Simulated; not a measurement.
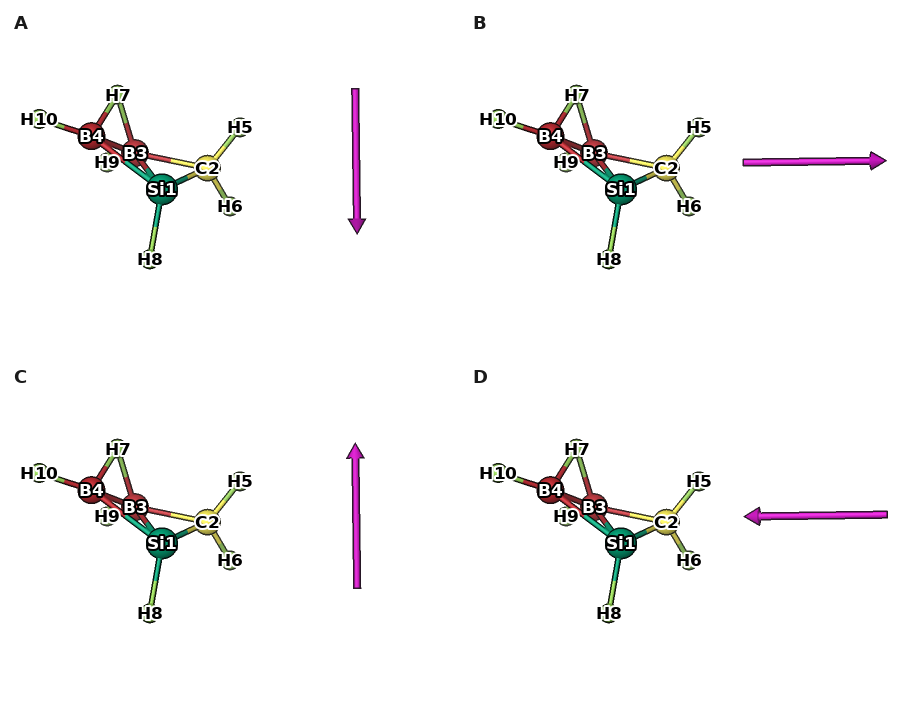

The same molecule four times, each with an arrow. Computed geometry: PBE-D4/def2-SVP optimisation. No frequency run is at hand to confirm it as a minimum. Method: RKS PBE-D4/def2-SVP.

Which arrow points along the dipole moment, from the negative to the positive end?

B. The dipole moment is 0.97 D; it points from the side of H10 to the side of H5 (the outermost atoms at the two ends).

The run behind this (10 atoms in its input) took 14 s of wall time on 2 threads of Intel Xeon Platinum 8223CL. The host was shared with other jobs. The program was a development build.
